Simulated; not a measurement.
## The W2COS MXene monolayer between two gates

How does the W2COS MXene monolayer take up charge from its gate?

Main program and level: unnamed code; plane-wave DFT, LDA, built-in PAW, in the first sound run; inputs show where later runs differ.

## Step 1: Set-up

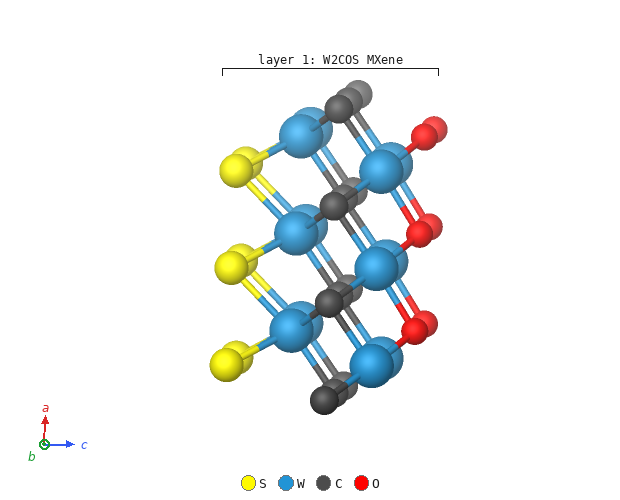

The cell as given, from the side, with the c axis across the page (sulfur yellow, tungsten blue, carbon dark grey, oxygen red). 3×2×1 cells are drawn. Some periodic images of atoms are drawn too.

The cell holds 5 atoms: 1 S, 2 W, 1 C and 1 O. Its edges and angles: a = 3.125 Å, b = 3.125 Å, c = 41.617 Å, α = 90.0°, β = 90.0°, γ = 120.0°. Vacuum lies along c.

## Step 2: Relaxing the slab

The starting cell is a guess, so the in-plane lattice and the atoms are relaxed first, with the slab cut off from its images along the normal.

File input.yaml:

```yaml
crystal:
  lattice:
    - [3.125408, 0.0, 0.0]
    - [-1.562704, 2.7066827252, 0.0]
    - [0.0, 0.0, 41.6172382408]
  atoms:
    - { symbol: S, position: [0.3333333333, 0.6666666667, 0.4361173583] }
    - { symbol: W, position: [0.6666666667, 0.3333333333, 0.477971162] }
    - { symbol: C, position: [0.0, 0.0, 0.5076031794] }
    - { symbol: W, position: [0.3333333333, 0.6666666667, 0.5372351969] }
    - { symbol: O, position: [0.6666666667, 0.3333333333, 0.5638826417] }
  periodic: [true, true, false]
kpoints:
  mp_grid: { grid: [12, 12, 1] }
hamiltonian:
  xc: lda
scf:
  occupations: { method: fermi_dirac, width: 0.05 }
  convergence: { dr2_threshold: 1.0e-09 }
relax:
  f_tol: 0.004
  max_steps: 90
  cell: {}
output:
  write_potential: true
  write_density: true
  volumetric_format: npy
```

Command:

```bash
$ dft run input.yaml --threads 4 --pin off --max-ram 6144MiB --backend cpu --events-out ev --progress --plain --runs-dir out
```

Numbers of over 12 decimals in the logs are rounded to 6 here.

What it wrote:

```text
Warning: relax.cell: scf.convergence.dr2_threshold = 1e-9 eV is looser than the 2.13112571672e-10 eV advised for a relaxation that steers and ends on the stress (1e-10 eV for each atom of the cell: 5, times the square of relax.cell.stress_2d_tol = 0.05 N/m over 15.3 Å (the atoms' height at the walk's start and 5 Å past either face), 3.264e-2 GPa, over a crystal's default 0.05). What an SCF threshold leaves in a stress goes as its square root, and in the free energy as the threshold itself, and one threshold admits the most on a small cell: [figures from the program's tests cut] Set scf.convergence.dr2_threshold to 2.13112571672e-10 eV or tighter. [rest of the remark cut]
Engine: dft, x86_64-unknown-linux-gnu
Pseudopotentials: kind: paw
Pseudopotential: S, paw, valence charge 6, recommended cutoff 420 eV (normal), S.paw
Pseudopotential: W, paw, valence charge 14, recommended cutoff 420 eV (normal), W.paw
Pseudopotential: C, paw, valence charge 4, recommended cutoff 420 eV (normal), C.paw
Pseudopotential: O, paw, valence charge 6, recommended cutoff 420 eV (normal), O.paw
Functional definition: SPW92
  exchange = slater_x
  correlation = pw_c
Crystal: 5 atoms, lattice volume = 352.061 Å³
Basis set: ecut = 420 eV, 6823 PW (Γ)
Bands: 27, of which v1, the nominal top of the filled ones, is band 22 counted from 1 (21 counted from 0)
Symmetry: 6 space group operations
Space group: P3m1 (ITA 156), of the structure as read, at distance tolerance 7.1e-5 Å
k-points: 19 of 144 (time reversal used)
Non-local potential: S, projectors of the file, l = 0: 2, l = 1: 2, l = 2: 2
Non-local potential: W, projectors of the file, l = 0: 3, l = 1: 2, l = 2: 2, l = 3: 1
Non-local potential: C, projectors of the file, l = 0: 2, l = 1: 2, l = 2: 1
Non-local potential: O, projectors of the file, l = 0: 2, l = 1: 2, l = 2: 1
PAW form: soft (Blöchl's): semilocal exchange-correlation on the pseudo side does not see the compensation charge
PAW frozen core: S, regenerated for the run's functional, and the local potential with it (the file was generated under x = pbe(κ = 0.804, μ = 0.219515), c = pbe(β = 0.066725))
PAW frozen core: W, regenerated for the run's functional, and the local potential with it (the file was generated under x = pbe(κ = 0.804, μ = 0.219515), c = pbe(β = 0.066725))
PAW frozen core: C, regenerated for the run's functional, and the local potential with it (the file was generated under x = pbe(κ = 0.804, μ = 0.219515), c = pbe(β = 0.066725))
PAW frozen core: O, regenerated for the run's functional, and the local potential with it (the file was generated under x = pbe(κ = 0.804, μ = 0.219515), c = pbe(β = 0.066725))
PAW one-centre angular grid: S, 110 points (default); XC on 64 Gauss nodes
PAW one-centre angular grid: W, 590 points (default); XC on 64 Gauss nodes
PAW one-centre angular grid: C, 110 points (default); XC on 64 Gauss nodes
PAW one-centre angular grid: O, 110 points (default); XC on 64 Gauss nodes
Initial density: superposition of atomic densities (neutral atoms: chi_scale 0, normalization atom), corrected by the library's trained network
Initial wavefunctions: pseudopotential atomic-orbital guess
Functional: x = slater, c = lda
SCF iter   1: F=—  HF=-21927.417504 eV  |F-HF|=—  |Δ(HF+E_count)|=         —  Δρ=4.09e-3  dr2=7.29e-2  ethr=1.77e-3  ⟨swp⟩=14.7  Hψ=4212  notcnv=0
preconditioner: auto → LDOS  [metal: Δε(μ)=0.106 eV  Ē_g=8.169 eV  σ=0.050 eV  W_gap=0.45  n_scr=24 (ndim 8)  ℏωp=10.5 eV  f_vac=0.791  D(μ)=3.02/eV (n_scr^D=16)  β→1.0]
SCF iter   2: F=—  HF=-21927.413505 eV  |F-HF|=—  |Δ(HF+E_count)|=   4.00e-3  Δρ=1.88e-3  dr2=1.03e-2  ethr=1.66e-4  ⟨swp⟩=3.6  Hψ=1473  notcnv=0
SCF iter   3: F=—  HF=-21927.412921 eV  |F-HF|=—  |Δ(HF+E_count)|=   5.83e-4  Δρ=7.43e-4  dr2=2.36e-3  ethr=2.35e-5  ⟨swp⟩=3.6  Hψ=1252  notcnv=0
SCF iter   4: F=—  HF=-21927.412596 eV  |F-HF|=—  |Δ(HF+E_count)|=   3.25e-4  Δρ=1.90e-4  dr2=1.80e-4  ethr=5.35e-6  ⟨swp⟩=2.9  Hψ=952  notcnv=0
SCF iter   5: F=—  HF=-21927.412582 eV  |F-HF|=—  |Δ(HF+E_count)|=   1.40e-5  Δρ=5.42e-5  dr2=1.19e-5  ethr=4.10e-7  ⟨swp⟩=3.5  Hψ=1127  notcnv=0
SCF iter   6: F=—  HF=-21927.412579 eV  |F-HF|=—  |Δ(HF+E_count)|=   2.86e-6  Δρ=1.32e-5  dr2=1.33e-6  ethr=2.70e-8  ⟨swp⟩=3.5  Hψ=1179  notcnv=0
SCF iter   7: F=—  HF=-21927.412580 eV  |F-HF|=—  |Δ(HF+E_count)|=   5.46e-7  Δρ=3.19e-6  dr2=1.52e-7  ethr=3.02e-9  ⟨swp⟩=3.4  Hψ=1119  notcnv=0
SCF iter   8: F=—  HF=-21927.412580 eV  |F-HF|=—  |Δ(HF+E_count)|=   5.46e-8  Δρ=1.24e-6  dr2=4.12e-8  ethr=3.46e-10  ⟨swp⟩=3.1  Hψ=1017  notcnv=0
SCF iter   9: F=—  HF=-21927.412580 eV  |F-HF|=—  |Δ(HF+E_count)|=  8.08e-10  Δρ=3.89e-7  dr2=1.59e-9  ethr=9.36e-11  ⟨swp⟩=2.1  Hψ=718  notcnv=0
SCF iter  10: F=-21927.412580 eV  HF=-21927.412580 eV  |F-HF|=5.82e-11  |Δ(HF+E_count)|=   1.32e-9  Δρ=1.05e-7  dr2=7.75e-11  ethr=2.27e-12  ⟨swp⟩=14.4  Hψ=5114  notcnv=0
SCF 1 converged in 10 iterations: F = -21927.412580 eV  dr2 = 7.75e-11
  greatest PAW one-centre occupation: 1.000 electrons in one spin orbital (limit 2), on the W atom at site 3 (counted from 0), in its partial waves of l = 0
relax step   1: F+E_penalty+E_count = -21927.41257970 eV  Δ(F+E_penalty+E_count) = +0.000e0 eV  max|allowed force component| = 1.722e0 eV/Å  Δτ_max = 0.0000 Å  P = -13.410 N/m  Ω = 352.061 Å³  fix = [c, alpha, beta]  reactions: c -0.000 N/m  (10 SCF iters, accepted)
Crystal: 5 atoms, lattice volume = 344.034 Å³
Basis set: ecut = 420 eV, 6715 PW (Γ)
Initial density: handed on by an earlier stage of this run
Initial wavefunctions: those handed on with the density
iter 1 solved again at ethr=1.47e-3 eV; its pass at ethr=3.10e-3 eV (dr2=6.46e-1 eV) is discarded
SCF iter   1: F=—  HF=-21928.082337 eV  |F-HF|=—  |Δ(HF+E_count)|=         —  Δρ=1.06e-2  dr2=6.59e-1  ethr=1.47e-3  ⟨swp⟩=1.7  Hψ=5157  notcnv=0
preconditioner: auto → LDOS  [metal: Δε(μ)=0.084 eV  Ē_g=8.853 eV  σ=0.050 eV  W_gap=0.38  n_scr=24 (ndim 8)  ℏωp=10.6 eV  f_vac=0.801  D(μ)=1.03/eV (n_scr^D=8)  β→1.0]
SCF iter   2: F=—  HF=-21928.086573 eV  |F-HF|=—  |Δ(HF+E_count)|=   4.24e-3  Δρ=8.26e-3  dr2=8.09e-1  ethr=1.47e-3  ⟨swp⟩=4.2  Hψ=1149  notcnv=0  defer=1
SCF iter   3: F=—  HF=-21927.977023 eV  |F-HF|=—  |Δ(HF+E_count)|=   1.10e-1  Δρ=8.66e-4  dr2=4.75e-3  ethr=1.47e-3  ⟨swp⟩=3.5  Hψ=1137  notcnv=0
SCF iter   4: F=—  HF=-21927.979531 eV  |F-HF|=—  |Δ(HF+E_count)|=   2.51e-3  Δρ=5.98e-4  dr2=1.45e-3  ethr=1.08e-5  ⟨swp⟩=4.5  Hψ=1524  notcnv=0
SCF iter   5: F=—  HF=-21927.979194 eV  |F-HF|=—  |Δ(HF+E_count)|=   3.37e-4  Δρ=1.50e-4  dr2=5.35e-5  ethr=3.29e-6  ⟨swp⟩=3.2  Hψ=991  notcnv=0
[...]
SCF iter   5: F=—  HF=-21927.946251 eV  |F-HF|=—  |Δ(HF+E_count)|=   2.14e-5  Δρ=2.33e-5  dr2=1.92e-6  ethr=4.59e-8  ⟨swp⟩=3.6  Hψ=1251  notcnv=0
SCF iter   6: F=—  HF=-21927.946244 eV  |F-HF|=—  |Δ(HF+E_count)|=   6.98e-6  Δρ=7.51e-6  dr2=2.82e-7  ethr=4.36e-9  ⟨swp⟩=3.4  Hψ=1197  notcnv=0
SCF iter   7: F=—  HF=-21927.946244 eV  |F-HF|=—  |Δ(HF+E_count)|=   7.06e-8  Δρ=2.98e-6  dr2=3.47e-8  ethr=6.40e-10  ⟨swp⟩=3.5  Hψ=1085  notcnv=0
SCF iter   8: F=—  HF=-21927.946244 eV  |F-HF|=—  |Δ(HF+E_count)|=   1.43e-8  Δρ=6.36e-7  dr2=1.46e-9  ethr=7.88e-11  ⟨swp⟩=3.2  Hψ=1032  notcnv=0
SCF iter   9: F=-21927.946244 eV  HF=-21927.946244 eV  |F-HF|=7.28e-11  |Δ(HF+E_count)|=   2.33e-9  Δρ=1.98e-7  dr2=9.36e-11  ethr=2.27e-12  ⟨swp⟩=14.7  Hψ=5125  notcnv=0
SCF 3 converged in 9 iterations: F = -21927.946244 eV  dr2 = 9.36e-11
relax step   3: F+E_penalty+E_count = -21927.94624427 eV  Δ(F+E_penalty+E_count) = +3.295e-2 eV  max|allowed force component| = 1.153e0 eV/Å  Δτ_max = 0.1140 Å  P = +1.499 N/m  Ω = 357.222 Å³  energy of the carried Pulay correction = -2.338e-3 eV  fix = [c, alpha, beta]  (9 SCF iters, rejected (line search))
[...]
relax step   4: F+E_penalty+E_count = -21928.01207726 eV  Δ(F+E_penalty+E_count) = -3.288e-2 eV  max|allowed force component| = 1.938e-1 eV/Å  Δτ_max = 0.0452 Å  P = -0.288 N/m  Ω = 352.971 Å³  energy of the carried Pulay correction = -4.149e-4 eV  fix = [c, alpha, beta]  reactions: c -0.000 N/m  (9 SCF iters, accepted)
[...]
relax step   5: F+E_penalty+E_count = -21928.01284335 eV  Δ(F+E_penalty+E_count) = -7.661e-4 eV  max|allowed force component| = 4.614e-2 eV/Å  Δτ_max = 0.0060 Å  P = +0.043 N/m  Ω = 352.913 Å³  energy of the carried Pulay correction = -3.886e-4 eV  fix = [c, alpha, beta]  reactions: c +0.000 N/m  (7 SCF iters, accepted)
[...]
relax step   6: F+E_penalty+E_count = -21928.01291479 eV  Δ(F+E_penalty+E_count) = -7.144e-5 eV  max|allowed force component| = 2.523e-2 eV/Å  Δτ_max = 0.0010 Å  P = +0.019 N/m  Ω = 352.886 Å³  energy of the carried Pulay correction = -3.762e-4 eV  fix = [c, alpha, beta]  reactions: c +0.000 N/m  (6 SCF iters, accepted)
[...]
relax step   7: F+E_penalty+E_count = -21928.01293356 eV  Δ(F+E_penalty+E_count) = -1.876e-5 eV  max|allowed force component| = 1.859e-3 eV/Å  Δτ_max = 0.0013 Å  P = -0.006 N/m  Ω = 352.903 Å³  energy of the carried Pulay correction = -3.841e-4 eV  fix = [c, alpha, beta]  reactions: c -0.000 N/m  (6 SCF iters, accepted)
Initial wavefunctions: pseudopotential atomic-orbital guess (no wavefunctions were taken with the density)
iter 1 solved again at ethr=2.97e-7 eV; its pass at ethr=3.10e-3 eV (dr2=1.31e-4 eV) is discarded
SCF iter   1: F=—  HF=-21928.012984 eV  |F-HF|=—  |Δ(HF+E_count)|=         —  Δρ=2.07e-5  dr2=5.46e-8  ethr=2.97e-7  ⟨swp⟩=7.5  Hψ=7270  notcnv=0
eigensolver tolerance schedule: the retry pair's looser diagonalisation over-reported the residual by 2393.98 of it (diagonalisation noise at 0.30 of the residual, at the tolerance the schedule requests for it); recorded, not acted on — ethr = c·dr2/N_el stays at c = 1.0e-1
SCF iter   2: F=—  HF=-21928.013299 eV  |F-HF|=—  |Δ(HF+E_count)|=   3.16e-4  Δρ=2.54e-6  dr2=2.85e-8  ethr=1.24e-10  ⟨swp⟩=6.9  Hψ=2356  notcnv=0
SCF iter   3: F=—  HF=-21928.013298 eV  |F-HF|=—  |Δ(HF+E_count)|=   1.68e-6  Δρ=1.35e-6  dr2=1.15e-8  ethr=6.48e-11  ⟨swp⟩=3.1  Hψ=1059  notcnv=0
SCF iter   4: F=—  HF=-21928.013299 eV  |F-HF|=—  |Δ(HF+E_count)|=   1.64e-6  Δρ=5.08e-7  dr2=1.11e-9  ethr=2.27e-12  ⟨swp⟩=19.2  Hψ=6496  notcnv=0
SCF iter   5: F=-21928.013299 eV  HF=-21928.013299 eV  |F-HF|=5.97e-9  |Δ(HF+E_count)|=   2.69e-8  Δρ=9.95e-8  dr2=6.91e-11  ethr=2.27e-12  ⟨swp⟩=12.6  Hψ=4238  notcnv=0
SCF 8 converged in 5 iterations: F = -21928.013299 eV  dr2 = 6.91e-11
relax step   8: F+E_penalty+E_count = -21928.01329949 eV  Δ(F+E_penalty+E_count) = -3.659e-4 eV  max|allowed force component| = 1.858e-3 eV/Å  Δτ_max = 0.0000 Å  P = +0.002 N/m  Ω = 352.903 Å³  fix = [c, alpha, beta]  reactions: c +0.000 N/m  stress off target by 1.62e-3 N/m on what of the cell is left free  SCF on the basis re-selected at this cell (its energy is not comparable with the rows above)  (5 SCF iters)
basis re-selected at this cell: Δ(F+E_penalty+E_count) = -3.659e-4 eV, ΔP = +0.007 N/m vs the last step (what re-selecting the basis moved, of the pressure what is left beyond the Pulay correction that the steps carried, after the strain that the cell walked since its last selection, with what the two solves' SCF thresholds leave and, on support functions, any second-order correction that the steps lacked; it is no m [...]
WARN: The output density's exchange-correlation potential varies sharply where the density is thin. Do not read a vacuum level from v_tot or v_xc, or from such a field of the output density. On a cell that repeats whose density bears no net charge and no dipole along the vacuum's axis use v_es (v_loc + v_h of the components); under efield.dipole_correction with no amplitude use v_es + v_field, which holds any externa [...]
SCF converged after 5 iterations
Free energy (F): -21928.013299 eV
Harris-Foulkes:  -21928.013299 eV  (|F-HF|=5.97e-9)
Internal energy: -21928.002941 eV  (E = F + TS)
E sigma→0 (E₀):  -21928.008120 eV
Entropy (-TS):   -0.010359 eV (-2.072 meV/atom)
Fermi energy:    -5.509931 eV
--- Per-component energies (eV) ---
  E_band       = -1220.342038
  E_kinetic    = 1280.565369
  E_local      = -178389.312613  (includes V_loc(G=0)·N_el)
  E_nonlocal   = 118.882817
  E_hartree    = 88400.470771
  E_xc         = -749.279779
  E_vxc        = -721.612973  (∫ρ·V_xc dr)
  E_paw        = -17426.548002  (= ΣΔE_a)
  E_vpaw       = -309.808333  (= ΣTr[D̂ρ^β])
  E_aug_tail   = 0.002367  (compensation charges beyond the density's cutoff)
  E_ewald      = 84836.336872
  E_core_change = 0.879257  (= ΣΔE_core)
  E_smearing   = -0.010359  (= −TS)
  E_closure    = -0.000000  (closes the sum)
  Σ components = -21928.013299   (vs F -21928.013299, Δ=0.00e0)
--- Forces (eV/Å), atoms counted from 1 ---
  atom   1  S     -0.00000000     0.00000000     0.00230292
  atom   2  W      0.00000000    -0.00000000    -0.00111732
  atom   3  C     -0.00000000     0.00000000     0.00083628
  atom   4  W      0.00000000     0.00000000     0.00152469
  atom   5  O     -0.00000000    -0.00000000    -0.00132075
  max |Σ_I F_I| component: 2.23e-3 eV/Å
--- 2D stress c σ (N/m, compression-positive) ---
        0.001623      -0.000000       0.000000
       -0.000000       0.001623       0.000000
        0.000000       0.000000       0.000000
  P = ½ c Tr σ = 0.0016 N/m
--- Band table (eV; the first three rows and the last of 19) ---
  k-point 0: bands = [... 18 lower, -8.2517, -8.2517, -6.7502, -6.7502, -6.6571, -4.9323, -4.9323, -4.3703, ... 1 higher]
  k-point 1: bands = [... 18 lower, -8.4079, -8.3588, -7.3117, -6.5713, -6.1662, -4.8551, -4.7923, -4.0723, ... 1 higher]
  k-point 2: bands = [... 18 lower, -8.5045, -8.2994, -7.9046, -6.3808, -5.7501, -4.8090, -4.2929, -3.7500, ... 1 higher]
  k-point 18: bands = [... 18 lower, -10.1771, -9.9520, -6.4594, -6.2356, -5.8597, -4.1100, -3.4697, -3.2803, ... 1 higher]
  the weakly bound empty levels are not read free of the cell's end (no_gap_told)
--- Relaxed structure (7 steps of the walk, 6 accepted, 1 SCFs on fresh bases) ---
  F+E_penalty+E_count = -21928.01329949 eV   max|allowed force component| = 1.858e-3 eV/Å   (the final SCF, on the basis selected at the relaxed cell)
  cell:  # Å, volume = 352.9033 Å³
    - [3.129147, 0, 0]
    - [-1.564573, 2.709921, 0]
    - [0, 0, 41.6172382408]
  atoms:
    - { symbol: S, position: [0.333333, 0.666667, 0.441680] }
    - { symbol: W, position: [0.666667, 0.333333, 0.481067] }
    - { symbol: C, position: [0, 0, 0.507630] }
    - { symbol: W, position: [0.333333, 0.666667, 0.533248] }
    - { symbol: O, position: [0.666667, 0.333333, 0.559185] }
```

Run time: 30 s. Hardware: 4 threads of Intel Xeon Platinum 8488C (Sapphire Rapids), shared host; peak memory 0.75 GiB.

Step by step:

| step | energy less that of the first step (eV) | largest force component (eV/Å) | volume (Å³) |
| --- | --- | --- | --- |
| 1 | 0.0000 | 1.7221 | 352.06 |
| 2 | -0.5666 | 0.6169 | 344.03 |
| 3 | -0.5337 | 1.1530 | 357.22 |
| 4 | -0.5995 | 0.1938 | 352.97 |
| 5 | -0.6003 | 0.0461 | 352.91 |
| 6 | -0.6003 | 0.0252 | 352.89 |
| 7 | -0.6004 | 0.0019 | 352.90 |
| 8* | -0.6007 | 0.0019 | 352.90 |

Relaxation steps marked * repeat the geometry before them on a plane-wave basis chosen anew for their cell, so energy and pressure can jump there. Relaxation step 3 was tried and not accepted.

Forces are held to the 6 operations that the run works with; a distortion that breaks them can't arise in this run.

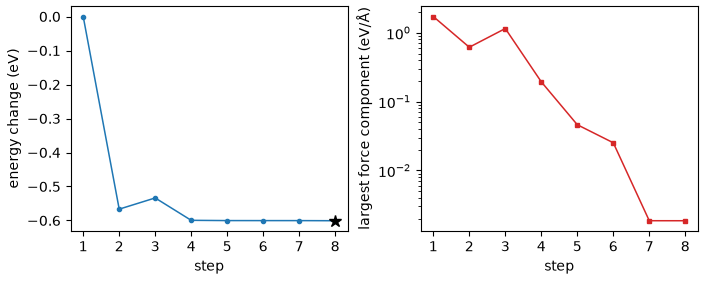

Energy and largest force along the relaxation. Stars mark steps on a basis chosen anew.

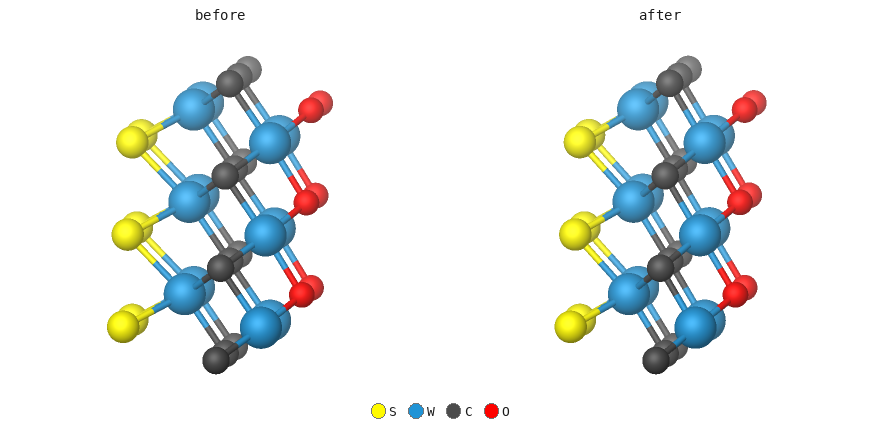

Before and after, at one scale.

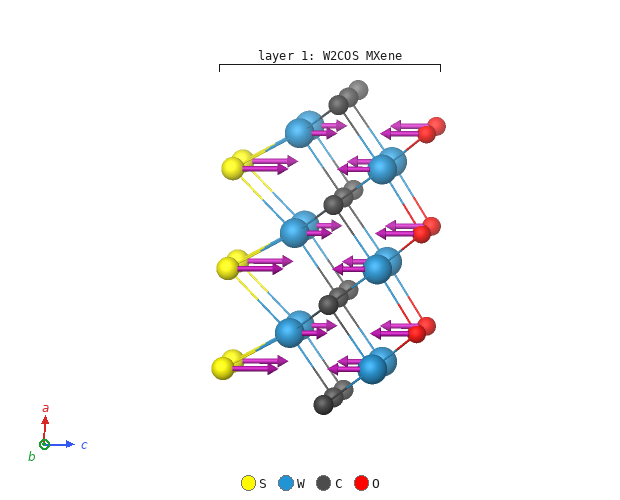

Displacements in the relaxation, exaggerated, measured against the changing cell; the longest in the cell stands for 0.23 Å. 3×2×1 cells are drawn. Some periodic images of atoms are drawn too.

| cell as run | before | after | change |
| --- | --- | --- | --- |
| a (Å) | 3.125 | 3.129 | +0.1 % |
| b (Å) | 3.125 | 3.129 | +0.1 % |

The atoms that moved most (Å, along periodic axes as changes of fractional coordinates times the final cell, across vacuum about the mean position):

| atom | dx | dy | dz | length |
| --- | --- | --- | --- | --- |
| S1 | 0.000 | 0.000 | 0.231 | 0.231 |
| O5 | 0.000 | 0.000 | -0.196 | 0.196 |
| W4 | 0.000 | 0.000 | -0.166 | 0.166 |
| W2 | 0.000 | 0.000 | 0.129 | 0.129 |

The relaxed structure:

```cif
data_structure
_symmetry_space_group_name_H-M 'P 1'
_symmetry_Int_Tables_number 1
_cell_length_a 3.1291
_cell_length_b 3.1291
_cell_length_c 41.6172
_cell_angle_alpha 90.000
_cell_angle_beta 90.000
_cell_angle_gamma 120.000
_cell_volume 352.90
loop_
_atom_site_label
_atom_site_type_symbol
_atom_site_fract_x
_atom_site_fract_y
_atom_site_fract_z
_atom_site_occupancy
S1 S 0.33333 0.66667 0.44168 1
W2 W 0.66667 0.33333 0.48107 1
C3 C 0.00000 0.00000 0.50763 1
W4 W 0.33333 0.66667 0.53325 1
O5 O 0.66667 0.33333 0.55918 1
```

This step gave:

```
energy at zero smearing : -21928.0081 eV
```

The lattice constant a goes from 3.125 to 3.129 Å.

(Part 1 of 4 ends here.)

[Logs are printed without paths, hosts, clocks, repeated set-up lines and the standing remarks that a program may print on its own settings, such as how far it seeks lower states.]

[Hosts, paths, dates, database ids (printed as entryN), source tags and the programs' standing remarks are cut or masked in the printed files.]

[Maps of the electrostatic potential energy from the program leave out the sawtooth potential of an applied field or a dipole correction, so their vacuum need not be flat; planar profiles and work functions include it.]
